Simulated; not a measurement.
**Tl: what a guessed cell relaxes into**

The task: take a trial cell of Tl to zero force and stress.

Computed with an electronic-structure code (DFT PBE, scalar-relativistic, plane waves, PAW, unless a step's input says otherwise).

2 further runs of the same task are left out: 1 that didn't finish, 1 set aside as unsound or not needed.

### 1 The starting structure

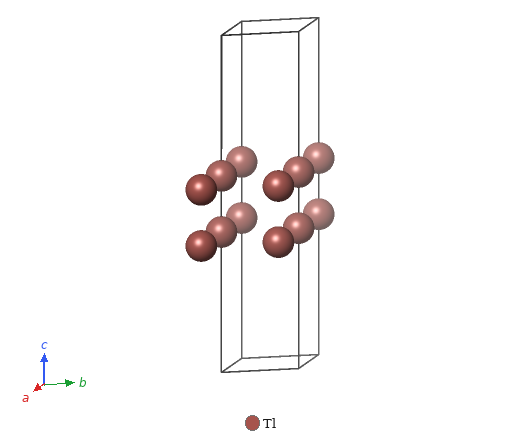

The starting structure, seen slightly off an axis (thallium brown). 2×1×1 cells are drawn. Atoms on the faces are drawn again on the opposite ones.

Coordinates:

```cif
data_structure
_symmetry_space_group_name_H-M 'P6/mmm'
_symmetry_Int_Tables_number 191
_cell_length_a 3.9686
_cell_length_b 3.9686
_cell_length_c 17.0000
_cell_angle_alpha 90.000
_cell_angle_beta 90.000
_cell_angle_gamma 120.000
_cell_volume 231.88
loop_
_atom_site_label
_atom_site_type_symbol
_atom_site_symmetry_multiplicity
_atom_site_Wyckoff_symbol
_atom_site_fract_x
_atom_site_fract_y
_atom_site_fract_z
_atom_site_occupancy
Tl1 Tl 2 e 0.00000 0.00000 0.41671 1
```

A structure generator made this guess: random sheet by layer group and Wyckoff sites. Lengths come from tabulated atomic sizes and are only a guess.

It is a sheet, periodic along a and b, with vacuum along c; volumes and pressures of the box carry no meaning, and space groups named for it are those of the box.

### 2 The guess as it stands, on a coarse mesh

input.yaml reads:

```yaml
crystal:
  lattice:
    - [3.968637, 0.0, 0.0]
    - [-1.984318, 3.43694, 0.0]
    - [0.0, 0.0, 17.0]
  atoms:
    - { symbol: Tl, position: [0.0, 0.0, 0.41671274] }
    - { symbol: Tl, position: [0.0, 0.0, 0.58328726] }
  periodic: [true, true, false]
basis:
  ecutwfc: 420
kpoints:
  mp_grid: { grid: [6, 6, 1] }
hamiltonian:
  xc: pbe
scf:
  occupations: { method: gaussian, width: 0.1 }
  lower_state_search: "off"
output:
  forces: true
  stress: true
  eigenvalues: true
```

The run is started by

```sh
> dft run input.yaml --threads 1 --pin off --max-ram 2048MiB --backend cpu --events-out ev --progress --plain --runs-dir out
```

Output, shortened:

```text
Warning: crystal.periodic: the lattice vector that does not repeat stood 0.000° off the slab's normal, 17.000 Å along it as the deck builds it. The run solves the slab on a vector along the normal, 29.464 Å long, with every atom where it was (on the deck's vector they left 14.17 Å outside [...]
Warning: RAYON_NUM_THREADS=1 ignored (pool sized by the plan → 1); use --threads N
[...]
Pseudopotentials: kind: paw
Pseudopotential: Tl, paw, valence charge 13, recommended cutoff 420 eV (normal), Tl.paw
Functional definition: PBE
[...]
Crystal: 2 atoms, lattice volume = 401.882 Å³
Basis set: ecut = 420 eV, 7959 PW (Γ), exchange–correlation on 54×54×400 points (8 copies of the dense FFT grid, shifted against one another)
Bands: 17, of which v1, the nominal top of the filled ones, is band 13 counted from 1 (12 counted from 0)
Symmetry: 24 space group operations
[...]
SCF converged after 7 iterations
Free energy (F): -22887.379897 eV
[...]
E sigma→0 (E₀):  -22887.372940 eV
Entropy (-TS):   -0.013915 eV (-6.958 meV/atom)
Fermi energy:    -3.590429 eV
[...]
--- Forces (eV/Å), atoms counted from 1 ---
  atom   1  Tl     0.00000000     0.00000000    -0.69490999
  atom   2  Tl     0.00000000     0.00000000     0.69490999
[...]
--- 2D stress c σ (N/m, compression-positive) ---
       -2.438781      -0.000000       0.000000
       -0.000000      -2.438781       0.000000
        0.000000       0.000000       0.000000
  P = ½ c Tr σ = -2.4388 N/m
--- Band table (eV; the first three rows and the last of 7) ---
  k-point 0: bands = ["-16.1069", "-15.6273", "-15.6273", "-15.4699", "-15.4699", "-15.4052", "-15.4052", "-15.2137", "-15.2137", "-15.1839", "-11.9470", "-9.6749", "-4.5004", "-1.3401 (-1.3402°)", "-0.2760 (-0.2956°)", "0.2957", "0.8660"]
[...]
  ° read free of the cell's end (the report's vacuum.weakly_bound_levels)
```

Wall time 3.2 s (1 thread of Arm Neoverse V2, shared host); peak memory 0.53 GiB.

From the probe: largest force 0.69 eV/Å, gap on this mesh none (metal). A guess like this is first relaxed loosely on the coarse mesh.

### 3 Coarse relaxation

Changes to input.yaml since step 2:

```diff
@@ -22 +22,6 @@
   eigenvalues: true
+relax:
+  adjacent_minimum: "off"
+  f_tol: 0.04
+  max_steps: 70
+  cell: { stress_2d_tol: 0.16 }
```

The run is started by

```sh
> dft run input.yaml --threads 1 --pin off --max-ram 2048MiB --backend cpu --events-out ev --progress --plain --runs-dir out
```

Output:

```text
Warning: crystal.periodic: the lattice vector that does not repeat stood 0.000° off the slab's normal, 17.000 Å along it as the deck builds it. The run solves the slab on a vector along the normal, 29.464 Å long, with every atom where it was (on the deck's vector they left 14.17 Å outside them, and the widest stretch free of ions among them is 2.83 Å). A fractional position that the run reports is one of the run's cell, which starts as this one, and not of the deck's: it goes into a deck with that cell's vectors. The slab on that cell runs as it stands in a deck that lists each atom with its symbol and moment, types crystal.periodic and leaves out crystal.checkpoint, crystal.saddle_side, crystal.structure_sha256, crystal.space_group, crystal.setting, crystal.reduce_to_primitive, crystal.supercell, crystal.defects and each atom's wyckoff. Where those keys changed the vectors of the plane, lay the indices of each lattice_plane and lattice_line anew on these rows. Along the normal they count this vector already. An outside_sphere can name other atoms there (type this run's as sites). In the order of the run's atom list the slab is: crystal.lattice: [[3.968637, 0.0, 0.0], [-1.984318, 3.43694, 0.0], [0.0, -0.0, 29.463533679999998]]; position: [0.0, 0.0, 0.24043676012998863]; position: [0.0, 0.0, 0.33654766355235094];
Warning: RAYON_NUM_THREADS=1 ignored (pool sized by the plan → 1); use --threads N
crystal.periodic: the lattice vector that does not repeat stood 0.000° off the slab's normal, 17.000 Å along it as the deck builds it. The run solves the slab on a vector along the normal, 29.464 Å long, with every atom where it was (on the deck's vector they left 14.17 Å outside them, and the widest stretch free of ions among them is 2.83 Å). A fractional position that the run reports is one of the run's cell, which starts as this one, and not of the deck's: it goes into a deck with that cell's vectors. The slab on that cell runs as it stands in a deck that lists each atom with its symbol and moment, types crystal.periodic and leaves out crystal.checkpoint, crystal.saddle_side, crystal.structure_sha256, crystal.space_group, crystal.setting, crystal.reduce_to_primitive, crystal.supercell, crystal.defects and each atom's wyckoff. Where those keys changed the vectors of the plane, lay the indices of each lattice_plane and lattice_line anew on these rows. Along the normal they count this vector already. An outside_sphere can name other atoms there (type this run's as sites). In the order of the run's atom list the slab is: crystal.lattice: [[3.968637, 0.0, 0.0], [-1.984318, 3.43694, 0.0], [0.0, -0.0, 29.463533679999998]]; position: [0.0, 0.0, 0.24043676012998863]; position: [0.0, 0.0, 0.33654766355235094];
Engine: dft, aarch64-unknown-linux-gnu
[... 3 set-up lines as earlier in the session ...]
  parameter kappa = 0.804
  parameter beta = 0.06672455060314922
  exchange = pbe_x(kappa = kappa, mu = beta*pi^2/3)
  correlation = pbe_c(beta = beta)
Crystal: 2 atoms, lattice volume = 401.882 Å³
Basis set: ecut = 420 eV, 7959 PW (Γ), exchange–correlation on 54×54×400 points (8 copies of the dense FFT grid, shifted against one another)
Bands: 17, of which v1, the nominal top of the filled ones, is band 13 counted from 1 (12 counted from 0)
[... 1 set-up line as earlier in the session ...]
Space group: P6/mmm (ITA 191), of the structure as read, at distance tolerance 7.4e-5 Å
k-points: 7 of 36
Non-local potential: Tl, projectors of the file, l = 0: 2, l = 1: 2, l = 2: 2, l = 3: 1
PAW form: soft (Blöchl's): semilocal exchange-correlation on the pseudo side does not see the compensation charge
PAW one-centre angular grid: Tl, 590 points (default); XC on 64 Gauss nodes
Initial density: superposition of atomic densities (neutral atoms: chi_scale 0, normalization atom), corrected by the library's trained network
Initial wavefunctions: pseudopotential atomic-orbital guess
Functional: x = pbe(κ = 0.804, μ = 0.2195149727645171), c = pbe(β = 0.06672455060314922)
SCF iter   1: F=—  HF=-22887.377309 eV  |F-HF|=—  |Δ(HF+E_count)|=         —  Δρ=6.07e-4  dr2=2.23e-3  ethr=1.77e-3  ⟨swp⟩=7.9  Hψ=767  notcnv=0
preconditioner: auto → LDOS  [insulator: Δε(μ)=0.500 eV  Ē_g=12.249 eV  σ=0.100 eV  W_gap=0.52  n_scr=16 (ndim 8)  ℏωp=9.4 eV  f_vac=0.744  D(μ)=2.77/eV (n_scr^D=10)  ε∞_Penn≈1.6  β→1.0]
SCF iter   2: F=—  HF=-22887.379738 eV  |F-HF|=—  |Δ(HF+E_count)|=   2.43e-3  Δρ=3.54e-4  dr2=7.88e-4  ethr=8.57e-6  ⟨swp⟩=3.4  Hψ=335  notcnv=0
SCF iter   3: F=—  HF=-22887.379955 eV  |F-HF|=—  |Δ(HF+E_count)|=   2.16e-4  Δρ=2.03e-4  dr2=2.89e-4  ethr=3.03e-6  ⟨swp⟩=2.7  Hψ=262  notcnv=0
SCF iter   4: F=—  HF=-22887.379921 eV  |F-HF|=—  |Δ(HF+E_count)|=   3.36e-5  Δρ=5.94e-5  dr2=2.84e-5  ethr=1.11e-6  ⟨swp⟩=2.0  Hψ=216  notcnv=0
SCF iter   5: F=—  HF=-22887.379897 eV  |F-HF|=—  |Δ(HF+E_count)|=   2.39e-5  Δρ=2.03e-5  dr2=3.51e-6  ethr=1.09e-7  ⟨swp⟩=2.1  Hψ=213  notcnv=0
SCF iter   6: F=—  HF=-22887.379897 eV  |F-HF|=—  |Δ(HF+E_count)|=   3.90e-7  Δρ=1.01e-5  dr2=9.38e-7  ethr=1.35e-8  ⟨swp⟩=2.9  Hψ=279  notcnv=0
SCF iter   7: F=-22887.379897 eV  HF=-22887.379897 eV  |F-HF|=3.49e-8  |Δ(HF+E_count)|=   1.67e-7  Δρ=1.79e-6  dr2=3.74e-8  ethr=3.85e-10  ⟨swp⟩=8.1  Hψ=803  notcnv=0
SCF 1 converged in 7 iterations: F = -22887.379897 eV  dr2 = 3.74e-8
relax step   1: F+E_penalty+E_count = -22887.37989735 eV  Δ(F+E_penalty+E_count) = +0.000e0 eV  max|allowed force component| = 6.949e-1 eV/Å  Δτ_max = 0.0000 Å  P = -2.439 N/m  Ω = 401.882 Å³  fix = [c, alpha, beta]  reactions: c +0.000 N/m  (7 SCF iters, dr2 threshold 1.00e-7 eV, accepted)
Crystal: 2 atoms, lattice volume = 371.822 Å³
Basis set: ecut = 420 eV, 7275 PW (Γ), exchange–correlation on 54×54×400 points (8 copies of the dense FFT grid, shifted against one another)
Initial density: handed on by an earlier stage of this run
Initial wavefunctions: those handed on with the density
iter 1 solved again at ethr=6.00e-5 eV; its pass at ethr=3.10e-3 eV (dr2=1.56e-2 eV) is discarded
SCF iter   1: F=—  HF=-22887.589176 eV  |F-HF|=—  |Δ(HF+E_count)|=         —  Δρ=1.17e-3  dr2=1.56e-2  ethr=6.00e-5  ⟨swp⟩=2.1  Hψ=991  notcnv=0
preconditioner: auto → LDOS  [insulator: Δε(μ)=0.241 eV  Ē_g=12.289 eV  σ=0.100 eV  W_gap=0.82  n_scr=16 (ndim 8)  ℏωp=9.8 eV  f_vac=0.737  D(μ)=1.25/eV (n_scr^D=6)  ε∞_Penn≈1.6  β→1.0]
SCF iter   2: F=—  HF=-22887.583662 eV  |F-HF|=—  |Δ(HF+E_count)|=   5.51e-3  Δρ=3.02e-4  dr2=6.19e-4  ethr=6.00e-5  ⟨swp⟩=2.4  Hψ=174  notcnv=0
SCF iter   3: F=—  HF=-22887.584265 eV  |F-HF|=—  |Δ(HF+E_count)|=   6.04e-4  Δρ=9.97e-5  dr2=1.05e-4  ethr=2.38e-6  ⟨swp⟩=2.1  Hψ=212  notcnv=0
SCF iter   4: F=—  HF=-22887.584273 eV  |F-HF|=—  |Δ(HF+E_count)|=   7.29e-6  Δρ=8.29e-5  dr2=2.89e-5  ethr=4.04e-7  ⟨swp⟩=2.7  Hψ=230  notcnv=0
SCF iter   5: F=—  HF=-22887.584265 eV  |F-HF|=—  |Δ(HF+E_count)|=   7.17e-6  Δρ=2.01e-5  dr2=2.76e-6  ethr=1.11e-7  ⟨swp⟩=3.0  Hψ=250  notcnv=0
SCF iter   6: F=—  HF=-22887.584268 eV  |F-HF|=—  |Δ(HF+E_count)|=   2.41e-6  Δρ=9.95e-6  dr2=5.39e-7  ethr=1.06e-8  ⟨swp⟩=2.6  Hψ=235  notcnv=0
SCF iter   7: F=-22887.584268 eV  HF=-22887.584268 eV  |F-HF|=4.74e-9  |Δ(HF+E_count)|=   1.34e-8  Δρ=3.67e-6  dr2=5.49e-8  ethr=7.69e-10  ⟨swp⟩=9.7  Hψ=709  notcnv=0
SCF 2 converged in 7 iterations: F = -22887.584268 eV  dr2 = 5.49e-8
relax step   2: F+E_penalty+E_count = -22887.58426792 eV  Δ(F+E_penalty+E_count) = -2.044e-1 eV  max|allowed force component| = 2.869e-1 eV/Å  Δτ_max = 0.0508 Å  P = -2.306 N/m  Ω = 371.822 Å³  energy of the carried Pulay correction = +1.272e-3 eV  fix = [c, alpha, beta]  reactions: c +0.000 N/m  (7 SCF iters, dr2 threshold 2.00e-7 eV, accepted)
Crystal: 2 atoms, lattice volume = 335.058 Å³
Basis set: ecut = 420 eV, 6435 PW (Γ), exchange–correlation on 54×54×400 points (8 copies of the dense FFT grid, shifted against one another)
iter 1 solved again at ethr=3.12e-5 eV; its pass at ethr=3.10e-3 eV (dr2=8.12e-3 eV) is discarded
SCF iter   1: F=—  HF=-22887.763649 eV  |F-HF|=—  |Δ(HF+E_count)|=         —  Δρ=9.43e-4  dr2=8.01e-3  ethr=3.12e-5  ⟨swp⟩=3.0  Hψ=1048  notcnv=0
preconditioner: auto → LDOS  [metal: Δε(μ)=0.039 eV  Ē_g=12.408 eV  σ=0.100 eV  W_gap=0.21  n_scr=16 (ndim 8)  ℏωp=10.3 eV  f_vac=0.736  D(μ)=3.54/eV (n_scr^D=12)  β→1.0]
SCF iter   2: F=—  HF=-22887.762516 eV  |F-HF|=—  |Δ(HF+E_count)|=   1.13e-3  Δρ=6.66e-4  dr2=1.81e-3  ethr=3.08e-5  ⟨swp⟩=2.1  Hψ=222  notcnv=0
SCF iter   3: F=—  HF=-22887.762140 eV  |F-HF|=—  |Δ(HF+E_count)|=   3.76e-4  Δρ=1.98e-4  dr2=4.90e-4  ethr=6.96e-6  ⟨swp⟩=2.9  Hψ=249  notcnv=0
SCF iter   4: F=—  HF=-22887.762070 eV  |F-HF|=—  |Δ(HF+E_count)|=   6.94e-5  Δρ=6.56e-5  dr2=7.14e-5  ethr=1.88e-6  ⟨swp⟩=2.4  Hψ=211  notcnv=0
SCF iter   5: F=—  HF=-22887.762046 eV  |F-HF|=—  |Δ(HF+E_count)|=   2.48e-5  Δρ=2.60e-5  dr2=1.10e-5  ethr=2.75e-7  ⟨swp⟩=2.3  Hψ=208  notcnv=0
SCF iter   6: F=—  HF=-22887.762044 eV  |F-HF|=—  |Δ(HF+E_count)|=   1.54e-6  Δρ=9.71e-6  dr2=6.68e-7  ethr=4.25e-8  ⟨swp⟩=2.6  Hψ=220  notcnv=0
SCF iter   7: F=-22887.762045 eV  HF=-22887.762045 eV  |F-HF|=9.07e-9  |Δ(HF+E_count)|=   5.01e-7  Δρ=3.60e-6  dr2=8.67e-8  ethr=7.69e-10  ⟨swp⟩=10.4  Hψ=762  notcnv=0
SCF 3 converged in 7 iterations: F = -22887.762045 eV  dr2 = 8.67e-8
relax step   3: F+E_penalty+E_count = -22887.76204454 eV  Δ(F+E_penalty+E_count) = -1.778e-1 eV  max|allowed force component| = 1.478e-1 eV/Å  Δτ_max = 0.0387 Å  P = -1.874 N/m  Ω = 335.058 Å³  energy of the carried Pulay correction = +3.081e-3 eV  fix = [c, alpha, beta]  reactions: c +0.000 N/m  (7 SCF iters, dr2 threshold 2.00e-7 eV, accepted)
[... 11 lines left out ...]
relax step   4: F+E_penalty+E_count = -22887.88399754 eV  Δ(F+E_penalty+E_count) = -1.220e-1 eV  max|allowed force component| = 6.096e-2 eV/Å  Δτ_max = 0.0346 Å  P = -0.708 N/m  Ω = 299.958 Å³  energy of the carried Pulay correction = +5.147e-3 eV  fix = [c, alpha, beta]  reactions: c +0.000 N/m  (6 SCF iters, dr2 threshold 2.00e-7 eV, accepted)
[... 15 lines left out ...]
relax step   5: F+E_penalty+E_count = -22887.87699858 eV  Δ(F+E_penalty+E_count) = +6.999e-3 eV  max|allowed force component| = 2.035e-1 eV/Å  Δτ_max = 0.0781 Å  P = +0.330 N/m  Ω = 289.092 Å³  energy of the carried Pulay correction = +5.870e-3 eV  fix = [c, alpha, beta]  (8 SCF iters, dr2 threshold 2.00e-7 eV, rejected (line search))
[... 15 lines left out ...]
relax step   6: F+E_penalty+E_count = -22887.89122012 eV  Δ(F+E_penalty+E_count) = -7.223e-3 eV  max|allowed force component| = 3.985e-2 eV/Å  Δτ_max = 0.0036 Å  P = -0.198 N/m  Ω = 293.380 Å³  energy of the carried Pulay correction = +5.580e-3 eV  fix = [c, alpha, beta]  reactions: c +0.000 N/m  (9 SCF iters, accepted)
[... 9 lines left out ...]
relax step   7: F+E_penalty+E_count = -22887.89216796 eV  Δ(F+E_penalty+E_count) = -9.478e-4 eV  max|allowed force component| = 5.776e-3 eV/Å  Δτ_max = 0.0101 Å  P = +0.023 N/m  Ω = 290.998 Å³  energy of the carried Pulay correction = +5.740e-3 eV  fix = [c, alpha, beta]  reactions: c +0.000 N/m  (5 SCF iters, dr2 threshold 5.93e-8 eV, accepted)
Basis set: ecut = 420 eV, 5751 PW (Γ), exchange–correlation on 48×48×400 points (8 copies of the dense FFT grid, shifted against one another)
Initial wavefunctions: pseudopotential atomic-orbital guess (no wavefunctions were taken with the density)
iter 1 solved again at ethr=4.31e-7 eV; its pass at ethr=3.10e-3 eV (dr2=1.12e-4 eV) is discarded
SCF iter   1: F=—  HF=-22887.889959 eV  |F-HF|=—  |Δ(HF+E_count)|=         —  Δρ=1.31e-4  dr2=7.92e-6  ethr=4.31e-7  ⟨swp⟩=5.1  Hψ=1317  notcnv=0
preconditioner: auto → LDOS  [insulator: Δε(μ)=0.384 eV  Ē_g=12.811 eV  σ=0.100 eV  W_gap=0.84  n_scr=16 (ndim 8)  ℏωp=11.1 eV  f_vac=0.734  D(μ)=1.26/eV (n_scr^D=8)  ε∞_Penn≈1.8  β→1.0]
SCF iter   2: F=—  HF=-22887.889973 eV  |F-HF|=—  |Δ(HF+E_count)|=   1.39e-5  Δρ=3.26e-5  dr2=2.43e-6  ethr=3.05e-8  ⟨swp⟩=2.7  Hψ=254  notcnv=0
SCF iter   3: F=—  HF=-22887.889882 eV  |F-HF|=—  |Δ(HF+E_count)|=   9.07e-5  Δρ=8.92e-6  dr2=2.31e-7  ethr=9.36e-9  ⟨swp⟩=2.6  Hψ=253  notcnv=0
SCF iter   4: F=—  HF=-22887.889882 eV  |F-HF|=—  |Δ(HF+E_count)|=   2.47e-8  Δρ=1.51e-6  dr2=8.56e-9  ethr=8.87e-10  ⟨swp⟩=3.0  Hψ=260  notcnv=0
SCF iter   5: F=—  HF=-22887.889882 eV  |F-HF|=—  |Δ(HF+E_count)|=   1.63e-9  Δρ=4.02e-7  dr2=7.02e-10  ethr=3.29e-11  ⟨swp⟩=2.9  Hψ=266  notcnv=0
SCF iter   6: F=—  HF=-22887.889882 eV  |F-HF|=—  |Δ(HF+E_count)|=   1.59e-9  Δρ=1.08e-7  dr2=1.84e-10  ethr=1.00e-12  ⟨swp⟩=10.3  Hψ=792  notcnv=0
SCF iter   7: F=-22887.889882 eV  HF=-22887.889882 eV  |F-HF|=2.55e-11  |Δ(HF+E_count)|=  7.68e-10  Δρ=3.08e-8  dr2=4.53e-12  ethr=1.00e-12  ⟨swp⟩=5.9  Hψ=560  notcnv=0
SCF 8 converged in 7 iterations: F = -22887.889882 eV  dr2 = 4.53e-12
relax step   8: F+E_penalty+E_count = -22887.88988189 eV  Δ(F+E_penalty+E_count) = +2.286e-3 eV  max|allowed force component| = 5.630e-3 eV/Å  Δτ_max = 0.0000 Å  P = -0.007 N/m  Ω = 290.998 Å³  fix = [c, alpha, beta]  reactions: c +0.000 N/m  stress off target by 6.91e-3 N/m on what of the cell is left free  SCF on the basis re-selected at this cell (its energy is not comparable with the rows above)  (7 SCF iters)
basis re-selected at this cell: Δ(F+E_penalty+E_count) = +2.286e-3 eV, ΔP = -0.030 N/m vs the last step (what re-selecting the basis moved, of the pressure what is left beyond the Pulay correction that the steps carried, after the strain that the cell walked since its last selection, with what the two solves' SCF thresholds leave and, on support functions, any second-order correction that the steps lacked; it is no measure of the basis error at this ecutwfc). The dense FFT grid was sized anew with the basis: this SCF ran on 24×24×200 points, the steps before it on 27×27×200, so part of this shift can come from that change (see relax.cell in the input reference). This SCF's stress stands 6.91e-3 N/m from its target on what of the cell is left free (relax.cell.stress_2d_tol is 1.60e-1 N/m) and its largest allowed force component is 5.63e-3 eV/Å (relax.f_tol is 4.00e-2 eV/Å): within both
SCF converged after 7 iterations
Free energy (F): -22887.889882 eV
Harris-Foulkes:  -22887.889882 eV  (|F-HF|=2.55e-11)
Internal energy: -22887.883561 eV  (E = F + TS)
E sigma→0 (E₀):  -22887.886721 eV
Entropy (-TS):   -0.006321 eV (-3.161 meV/atom)
Fermi energy:    -3.625313 eV
--- Per-component energies (eV) ---
  E_band       = -357.444215
  E_kinetic    = 666.029768
  E_local      = -35900.392892  (includes V_loc(G=0)·N_el)
  E_nonlocal   = 634.259189
  E_hartree    = 17535.504832
  E_xc         = -460.333635
  E_vxc        = -282.711738  (∫ρ·V_xc dr)
  E_paw        = -20328.404897  (= ΣΔE_a)
  E_vpaw       = -545.638157  (= ΣTr[D̂ρ^β])
  E_aug_tail   = 0.000068  (compensation charges beyond the density's cutoff)
  E_ewald      = 14965.454007
  E_smearing   = -0.006321  (= −TS)
  E_closure    = -0.000000  (closes the sum)
  Σ components = -22887.889882   (vs F -22887.889882, Δ=0.00e0)
--- Forces (eV/Å), atoms counted from 1 ---
  atom   1  Tl     0.00000000     0.00000000     0.00562997
  atom   2  Tl     0.00000000     0.00000000    -0.00562997
  max |Σ_I F_I| component: 2.15e-27 eV/Å
--- 2D stress c σ (N/m, compression-positive) ---
       -0.006907       0.000000       0.000000
        0.000000      -0.006907       0.000000
        0.000000       0.000000       0.000000
  P = ½ c Tr σ = -0.0069 N/m
--- Band table (eV; the first three rows and the last of 7) ---
  k-point 0: bands = ["-15.9382", "-15.6099", "-15.5910", "-15.5910", "-15.5610", "-15.5610", "-15.3392", "-15.3392", "-15.1620", "-15.1620", "-13.0759", "-11.3112", "-5.5771", "-2.3073", "-0.4043 (-0.4169°)", "0.0858", "0.8468"]
  k-point 1: bands = ["-15.8683", "-15.6321", "-15.6225", "-15.4645", "-15.4409", "-15.4384", "-15.4374", "-15.3589", "-15.2351", "-15.1776", "-12.5520", "-10.8534", "-4.9992", "-1.7807", "0.0756 (0.0637°)", "0.5861", "1.2911"]
  k-point 2: bands = ["-15.8633", "-15.7583", "-15.6291", "-15.5907", "-15.3992", "-15.3742", "-15.2096", "-15.1975", "-15.1774", "-15.1444", "-10.9407", "-9.3724", "-3.5542", "-3.1917", "-1.8526", "-0.2672", "1.5022"]
  k-point 6: bands = ["-15.6260", "-15.5985", "-15.5985", "-15.4121", "-15.4121", "-15.3907", "-15.3907", "-15.3429", "-15.3429", "-15.0599", "-8.5896", "-7.0046", "-4.1483", "-4.1483", "-2.7878", "-2.7878", "-1.3211"]
  ° read free of the cell's end (the report's vacuum.weakly_bound_levels)
--- Relaxed structure (7 steps of the walk, 6 accepted, 1 SCFs on fresh bases) ---
  F+E_penalty+E_count = -22887.88988189 eV   max|allowed force component| = 5.630e-3 eV/Å   (the final SCF, on the basis selected at the relaxed cell)
  cell:  # Å, volume = 290.9980 Å³
    - [3.377048510775996, -2.45643529189745e-7, 0.0]
    - [-1.6885240426544614, 2.9246099229661846, 0.0]
    - [0.0, 0.0, 29.463533679999998]
  atoms:
    - { symbol: Tl, position: [0.0, 0.0, 0.2357586621579631] }
    - { symbol: Tl, position: [0.0, 0.0, 0.34122576152437656] }
```

Run time: 28 s. Hardware: 1 thread of Arm Neoverse V2, shared host; peak memory 0.55 GiB.

Step by step:

```
step  energy from step 1 (eV/cell)  largest force component (eV/Å)  area (Å²)
   1                        0.0000                          0.6949     13.640
   2                       -0.2044                          0.2869     12.620
   3                       -0.3821                          0.1478     11.372
   4                       -0.5041                          0.0610     10.181
   5                       -0.4971                          0.2035      9.812
   6                       -0.5113                          0.0399      9.957
   7                       -0.5123                          0.0058      9.877
   8                       -0.5100                          0.0056      9.877
```

Step 1 is the start. The plane-wave basis is chosen anew at step 8, where the geometry repeats and the energy can jump. Not accepted: step 5. The program itself set the box along c to 29.5 Å, to cut off the images.

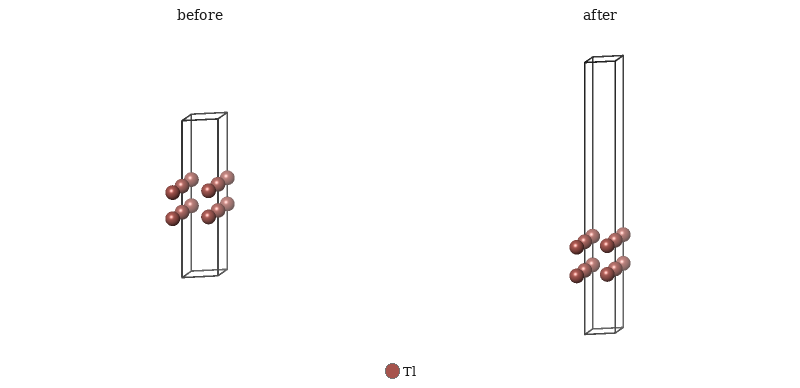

The sheet before (left) and after (right) the relaxation, at one scale.

```
                                                 before            after
                                 a (Å)            3.969            3.377
                                 b (Å)            3.969            3.377
                                 γ (°)            120.0            120.0
                        area (Å²/atom)             6.82             4.94
thickness between outermost nuclei (Å)             2.83             3.11
                 shortest distance (Å)            2.832            3.107
                           layer group  p6/mmm (No. 80)  p6/mmm (No. 80)
```

(Part 1 of 2 ends here.)
